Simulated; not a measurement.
# Geometry relaxation, with input and output: IrRu₃ (part 1 of 2)

IrRu₃ (4 atoms in the cell), computed with DFT, PBE, plane waves, PAW, no spin polarisation.

The structure was made by a generator, so it may or may not be a known phase. Figures and captions count atoms from 1; the log counts them from 0 in places.

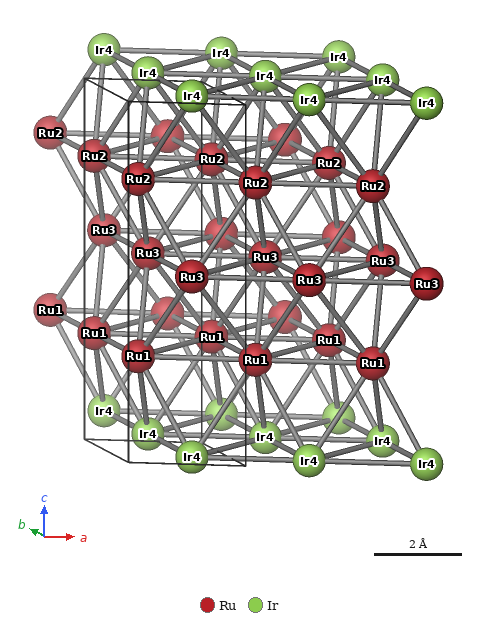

Figure 1. The structure as given in the input (ball-and-stick view of the cell of the calculation, repeated 3 × 3 × 1, seen slightly off an axis; atoms are numbered from 1 in the order of the input). Near neighbours in the crystal (not all of them lie inside the picture): Ru has 3 Ir at 2.70 Å and 9 Ru at 2.63 to 2.75 Å; Ru has 12 Ru at 2.63 to 2.75 Å; Ir has 6 Ir at 2.75 Å and 6 Ru at 2.70 Å.

## Summary

| quantity | value |
| --- | --- |
| outcome | converged |
| space group (tolerance 0.01 Å) | P-6m2 (187) |
| electrons treated | 65 |
| free energy | −29571.5143 eV |
| Fermi energy | 23.730 eV |
| gap on the k-point mesh | none (metallic) |
| pressure | 0.04 GPa |
| final volume | 55.76 Å³ |
| largest force (length of the vector) at the end | 0.001 eV/Å |
| final cell | a = 2.729 Å, b = 2.729 Å, c = 8.648 Å, α = 90.00°, β = 90.00°, γ = 120.00° |
| hardware | 1 thread of Intel Xeon (Granite Rapids), 32 GiB of memory available, shared host |
| wall time | 60 s |
| peak memory | 0.56 GiB |

Settings chosen away from the usual ones: basis.ecutrho_ratio set to 4. Spin–orbit coupling is left out, which matters for Ir.

## Input file
```yaml
crystal:
  lattice:
    - [2.7490089235, 0.0, 0.0]
    - [-1.3745044617, 2.380711563, 0.0]
    - [0.0, 0.0, 8.5648625115]
  atoms:
    - { symbol: Ru, position: [0.3333333333, 0.6666666667, 0.2544724428] }
    - { symbol: Ru, position: [0.3333333333, 0.6666666667, 0.7455275572] }
    - { symbol: Ru, position: [0.6666666667, 0.3333333333, 0.5] }
    - { symbol: Ir, position: [0.6666666667, 0.3333333333, 0.0] }
basis:
  ecutwfc: 420
  ecutrho_ratio: 4
kpoints:
  mp_grid: { grid: [18, 18, 6] }
hamiltonian:
  xc: pbe
scf:
  occupations: { method: gaussian, width: 0.1 }
output:
  forces: true
  eigenvalues: true
  stress: true
relax:
  adjacent_minimum: "off"
  f_tol: 0.01
  max_steps: 80
  cell: { stress_tol: 0.05 }
```

Launch command:
```bash
dft run input.yaml --threads 1 --pin off --max-ram 2560MiB --backend cpu --events-out ev --progress --plain --runs-dir out
```

## What the program printed
```
Engine: dft, x86_64-unknown-linux-gnu
Pseudopotentials: kind: paw
Pseudopotential: Ru, paw, valence charge 16, recommended cutoff 420 eV (normal), Ru.paw
Pseudopotential: Ir, paw, valence charge 17, recommended cutoff 420 eV (normal), Ir.paw
Functional definition: PBE
  parameter kappa = 0.804
  parameter beta = 0.06672455060314922
  exchange = pbe_x(kappa = kappa, mu = beta*pi^2/3)
  correlation = pbe_c(beta = beta)
Crystal: 4 atoms, lattice volume = 56.054 Å³
Basis set: ecut = 420 eV, 1103 PW (Γ), exchange–correlation on 40×40×120 points (8 copies of the dense FFT grid, shifted against one another)
Bands: 39, of which v1, the nominal top of the filled ones, is band 33 counted from 1 (32 counted from 0)
Symmetry: 12 space group operations
Space group: P-6m2 (ITA 187), of the structure as read, at distance tolerance 3.8e-5 Å
k-points: 148 of 1944 (time reversal used)
Non-local potential: Ru, projectors of the file, l = 0: 3, l = 1: 2, l = 2: 2, l = 3: 1
Non-local potential: Ir, projectors of the file, l = 0: 3, l = 1: 2, l = 2: 2, l = 3: 1
PAW form: soft (Blöchl's): semilocal exchange-correlation on the pseudo side does not see the compensation charge
PAW one-centre angular grid: Ru, 590 points (default); XC on 64 Gauss nodes
PAW one-centre angular grid: Ir, 590 points (default); XC on 64 Gauss nodes
Initial density: superposition of atomic densities (neutral atoms: chi_scale 0, normalization atom), corrected by the library's trained network
Initial wavefunctions: pseudopotential atomic-orbital guess
Functional: x = pbe(κ = 0.804, μ = 0.2195149727645171), c = pbe(β = 0.06672455060314922)
SCF iter   1: F=—  HF=-29571.494952 eV  |F-HF|=—  |Δ(HF+E_count)|=         —  Δρ=9.52e-3  dr2=1.96e-1  ethr=1.77e-3  ⟨swp⟩=5.2  Hψ=18489  notcnv=0
preconditioner: auto → Kerker (q_TF=auto, 2.796 Å⁻¹)  [metal: Δε(μ)=0.025 eV  Ē_g=5.237 eV  σ=0.100 eV  W_gap=0.14  n_scr=24 (ndim 8)  ℏωp=28.5 eV  f_vac=0.000  D(μ)=2.19/eV (n_scr^D=12)]
SCF iter   2: F=—  HF=-29571.497491 eV  |F-HF|=—  |Δ(HF+E_count)|=   2.54e-3  Δρ=5.49e-3  dr2=7.88e-2  ethr=3.02e-4  ⟨swp⟩=1.0  Hψ=6956  notcnv=0  defer=1
SCF iter   3: F=—  HF=-29571.496699 eV  |F-HF|=—  |Δ(HF+E_count)|=   7.92e-4  Δρ=7.58e-4  dr2=2.46e-3  ethr=1.21e-4  ⟨swp⟩=1.0  Hψ=5619  notcnv=0  defer=1
SCF iter   4: F=—  HF=-29571.496488 eV  |F-HF|=—  |Δ(HF+E_count)|=   2.11e-4  Δρ=2.62e-4  dr2=1.77e-4  ethr=3.78e-6  ⟨swp⟩=2.2  Hψ=9448  notcnv=0  defer=1
SCF iter   5: F=—  HF=-29571.496481 eV  |F-HF|=—  |Δ(HF+E_count)|=   6.15e-6  Δρ=9.20e-5  dr2=3.41e-6  ethr=2.73e-7  ⟨swp⟩=1.4  Hψ=6116  notcnv=0  defer=1
SCF iter   6: F=—  HF=-29571.496500 eV  |F-HF|=—  |Δ(HF+E_count)|=   1.90e-5  Δρ=2.12e-5  dr2=3.89e-7  ethr=5.24e-9  ⟨swp⟩=2.3  Hψ=9844  notcnv=0  defer=1
SCF iter   7: F=-29571.496500 eV  HF=-29571.496500 eV  |F-HF|=2.48e-9  |Δ(HF+E_count)|=   1.75e-9  Δρ=5.14e-6  dr2=1.27e-8  ethr=1.54e-10  ⟨swp⟩=6.2  Hψ=20558  notcnv=0
the search or the solves at the SCF's close seem to have found levels that the self-consistency loop had missed (the run counts 1). By its estimate they hold under 1e-12 electrons; where the run keeps them, the occupations were computed again with them
SCF 1 converged in 7 iterations: F = -29571.496500 eV  dr2 = 1.27e-8
  greatest PAW one-centre occupation: 1.000 electrons in one spin orbital (limit 2), on the Ir atom at site 3 (counted from 0), in its partial waves of l = 0
relax step   1: F+E_penalty+E_count = -29571.49650043 eV  Δ(F+E_penalty+E_count) = +0.000e0 eV  max|allowed force component| = 4.634e-2 eV/Å  Δτ_max = 0.0000 Å  P = -1.340 GPa  Ω = 56.054 Å³  (7 SCF iters, dr2 threshold 1.00e-7 eV, accepted)
Crystal: 4 atoms, lattice volume = 55.212 Å³
Basis set: ecut = 420 eV, 1091 PW (Γ), exchange–correlation on 40×40×120 points (8 copies of the dense FFT grid, shifted against one another)
Initial density: handed on by an earlier stage of this run
Initial wavefunctions: those handed on with the density
iter 1 solved again at ethr=8.71e-6 eV; its pass at ethr=3.10e-3 eV (dr2=5.66e-3 eV) is discarded
SCF iter   1: F=—  HF=-29571.486104 eV  |F-HF|=—  |Δ(HF+E_count)|=         —  Δρ=2.80e-3  dr2=6.09e-3  ethr=8.71e-6  ⟨swp⟩=2.0  Hψ=29646  notcnv=0
preconditioner: auto → Kerker (q_TF=auto, 2.804 Å⁻¹)  [metal: Δε(μ)=0.008 eV  Ē_g=5.350 eV  σ=0.100 eV  W_gap=0.05  n_scr=24 (ndim 8)  ℏωp=28.7 eV  f_vac=0.000  D(μ)=2.15/eV (n_scr^D=6)]
SCF iter   2: F=—  HF=-29571.485705 eV  |F-HF|=—  |Δ(HF+E_count)|=   3.99e-4  Δρ=1.65e-3  dr2=2.00e-3  ethr=8.71e-6  ⟨swp⟩=1.0  Hψ=5772  notcnv=0
SCF iter   3: F=—  HF=-29571.485484 eV  |F-HF|=—  |Δ(HF+E_count)|=   2.21e-4  Δρ=2.53e-4  dr2=4.40e-5  ethr=3.08e-6  ⟨swp⟩=1.1  Hψ=5783  notcnv=0
SCF iter   4: F=—  HF=-29571.485476 eV  |F-HF|=—  |Δ(HF+E_count)|=   7.92e-6  Δρ=5.76e-5  dr2=1.99e-6  ethr=6.77e-8  ⟨swp⟩=1.9  Hψ=6325  notcnv=0
iter 5 did not close the SCF: its close was put off for the readings that it lacked (scf_convergence_deferred on its scf_iter line)
SCF iter   5: F=-29571.485475 eV  HF=-29571.485476 eV  |F-HF|=6.58e-8  |Δ(HF+E_count)|=   1.07e-7  Δρ=1.24e-5  dr2=1.08e-7  ethr=3.05e-9  ⟨swp⟩=2.0  Hψ=8469  notcnv=0
SCF iter   6: F=-29571.485476 eV  HF=-29571.485476 eV  |F-HF|=2.15e-8  |Δ(HF+E_count)|=   1.02e-8  Δρ=2.93e-6  dr2=2.39e-8  ethr=1.66e-10  ⟨swp⟩=1.7  Hψ=17036  notcnv=0
SCF 2 converged in 6 iterations: F = -29571.485476 eV  dr2 = 2.39e-8
relax step   2: F+E_penalty+E_count = -29571.48547553 eV  Δ(F+E_penalty+E_count) = +1.102e-2 eV  max|allowed force component| = 3.175e-2 eV/Å  Δτ_max = 0.0069 Å  P = +3.259 GPa  Ω = 55.212 Å³  energy of the carried Pulay correction = +3.873e-4 eV  (6 SCF iters, dr2 threshold 4.00e-7 eV, rejected (line search))
Crystal: 4 atoms, lattice volume = 55.815 Å³
Basis set: ecut = 420 eV, 1067 PW (Γ), exchange–correlation on 40×40×120 points (8 copies of the dense FFT grid, shifted against one another)
iter 1 solved again at ethr=3.46e-6 eV; its pass at ethr=3.10e-3 eV (dr2=2.25e-3 eV) is discarded
SCF iter   1: F=—  HF=-29571.514541 eV  |F-HF|=—  |Δ(HF+E_count)|=         —  Δρ=1.60e-3  dr2=2.05e-3  ethr=3.46e-6  ⟨swp⟩=2.0  Hψ=29225  notcnv=0
preconditioner: auto → Kerker (q_TF=auto, 2.798 Å⁻¹)  [metal: Δε(μ)=0.008 eV  Ē_g=5.265 eV  σ=0.100 eV  W_gap=0.05  n_scr=24 (ndim 8)  ℏωp=28.6 eV  f_vac=0.000  D(μ)=2.03/eV (n_scr^D=6)]
SCF iter   2: F=—  HF=-29571.514398 eV  |F-HF|=—  |Δ(HF+E_count)|=   1.43e-4  Δρ=9.55e-4  dr2=6.95e-4  ethr=3.15e-6  ⟨swp⟩=1.0  Hψ=5772  notcnv=0
SCF iter   3: F=—  HF=-29571.514318 eV  |F-HF|=—  |Δ(HF+E_count)|=   8.00e-5  Δρ=1.49e-4  dr2=1.43e-5  ethr=1.07e-6  ⟨swp⟩=1.2  Hψ=5804  notcnv=0
SCF iter   4: F=—  HF=-29571.514314 eV  |F-HF|=—  |Δ(HF+E_count)|=   4.57e-6  Δρ=2.79e-5  dr2=7.44e-7  ethr=2.19e-8  ⟨swp⟩=2.1  Hψ=7893  notcnv=0
SCF iter   5: F=—  HF=-29571.514321 eV  |F-HF|=—  |Δ(HF+E_count)|=   7.80e-6  Δρ=5.75e-6  dr2=8.73e-8  ethr=1.14e-9  ⟨swp⟩=1.2  Hψ=5805  notcnv=0
SCF iter   6: F=—  HF=-29571.514321 eV  |F-HF|=—  |Δ(HF+E_count)|=   4.83e-9  Δρ=1.65e-6  dr2=5.68e-9  ethr=1.34e-10  ⟨swp⟩=1.4  Hψ=5905  notcnv=0
SCF iter   7: F=—  HF=-29571.514321 eV  |F-HF|=—  |Δ(HF+E_count)|=  4.69e-10  Δρ=6.34e-7  dr2=5.34e-10  ethr=8.74e-12  ⟨swp⟩=2.2  Hψ=9544  notcnv=0
SCF iter   8: F=-29571.514321 eV  HF=-29571.514321 eV  |F-HF|=0.00e0  |Δ(HF+E_count)|=  4.00e-11  Δρ=1.00e-7  dr2=8.85e-12  ethr=1.00e-12  ⟨swp⟩=3.1  Hψ=20042  notcnv=0
SCF 3 converged in 8 iterations: F = -29571.514321 eV  dr2 = 8.85e-12
relax step   3: F+E_penalty+E_count = -29571.51432142 eV  Δ(F+E_penalty+E_count) = -1.782e-2 eV  max|allowed force component| = 9.968e-3 eV/Å  Δτ_max = 0.0045 Å  P = -0.276 GPa  Ω = 55.815 Å³  energy of the carried Pulay correction = +1.093e-4 eV  (8 SCF iters, accepted)
Crystal: 4 atoms, lattice volume = 55.759 Å³
iter 1 solved again at ethr=8.53e-9 eV; its pass at ethr=3.10e-3 eV (dr2=5.55e-6 eV) is discarded
SCF iter   1: F=—  HF=-29571.514423 eV  |F-HF|=—  |Δ(HF+E_count)|=         —  Δρ=1.00e-4  dr2=4.67e-6  ethr=8.53e-9  ⟨swp⟩=3.0  Hψ=25932  notcnv=0
preconditioner: auto → Kerker (q_TF=auto, 2.799 Å⁻¹)  [metal: Δε(μ)=0.009 eV  Ē_g=5.275 eV  σ=0.100 eV  W_gap=0.05  n_scr=24 (ndim 8)  ℏωp=28.6 eV  f_vac=0.000  D(μ)=2.02/eV (n_scr^D=6)]
SCF iter   2: F=—  HF=-29571.514422 eV  |F-HF|=—  |Δ(HF+E_count)|=   9.92e-7  Δρ=5.82e-5  dr2=1.45e-6  ethr=7.18e-9  ⟨swp⟩=1.1  Hψ=5782  notcnv=0
iter 3 did not close the SCF: its close was put off for the readings that it lacked (scf_convergence_deferred on its scf_iter line)
SCF iter   3: F=-29571.514422 eV  HF=-29571.514422 eV  |F-HF|=1.76e-8  |Δ(HF+E_count)|=   2.00e-7  Δρ=9.37e-6  dr2=4.24e-8  ethr=2.23e-9  ⟨swp⟩=2.0  Hψ=7944  notcnv=0
iter 4 did not close the SCF: its close was put off for the readings that it lacked (scf_convergence_deferred on its scf_iter line)
SCF iter   4: F=-29571.514422 eV  HF=-29571.514422 eV  |F-HF|=1.98e-9  |Δ(HF+E_count)|=   2.71e-9  Δρ=1.61e-6  dr2=2.81e-9  ethr=6.53e-11  ⟨swp⟩=1.9  Hψ=8705  notcnv=0
iter 5 did not close the SCF: its close was put off for the readings that it lacked (scf_convergence_deferred on its scf_iter line)
SCF iter   5: F=-29571.514422 eV  HF=-29571.514422 eV  |F-HF|=2.69e-10  |Δ(HF+E_count)|=  5.09e-11  Δρ=3.95e-7  dr2=3.12e-10  ethr=4.32e-12  ⟨swp⟩=1.4  Hψ=6865  notcnv=0
SCF iter   6: F=-29571.514422 eV  HF=-29571.514422 eV  |F-HF|=1.46e-11  |Δ(HF+E_count)|=  2.18e-11  Δρ=1.35e-7  dr2=1.27e-11  ethr=1.00e-12  ⟨swp⟩=1.4  Hψ=12245  notcnv=0
SCF 4 converged in 6 iterations: F = -29571.514422 eV  dr2 = 1.27e-11
relax step   4: F+E_penalty+E_count = -29571.51442171 eV  Δ(F+E_penalty+E_count) = -1.003e-4 eV  max|allowed force component| = 8.075e-4 eV/Å  Δτ_max = 0.0005 Å  P = +0.034 GPa  Ω = 55.759 Å³  energy of the carried Pulay correction = +1.349e-4 eV  (6 SCF iters, dr2 threshold 3.77e-7 eV, accepted)
Initial wavefunctions: pseudopotential atomic-orbital guess (no wavefunctions were taken with the density)
iter 1 solved again at ethr=2.98e-8 eV; its pass at ethr=3.10e-3 eV (dr2=1.93e-5 eV) is discarded
```
